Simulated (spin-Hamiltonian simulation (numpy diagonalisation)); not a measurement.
# χT and magnetisation of Mn⁴⁺

Computed from a spin Hamiltonian for Mn⁴⁺ in a powder, as isolated centres without exchange between them. Spin S = 3/2; g = 1.9956; no zero-field splitting. χ is taken as moment over field at 1 T.

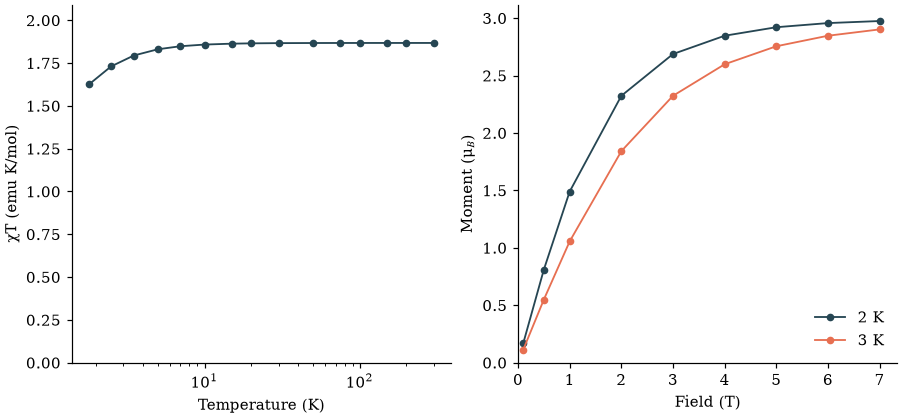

At 300 K χT is 1.867 emu K/mol, an effective moment of 3.86 μ_B. Free spins with S = 3/2 and these g values give the same: N_A μ_B² g² S(S + 1)/3k_B = 1.867. On cooling to 1.8 K it falls by 13 %. The field of 1 T used here begins to saturate the spins at such temperatures, which accounts for it. At 2 K and 7 T the moment is 2.97 μ_B, close to the saturation value g S = 2.99 μ_B.
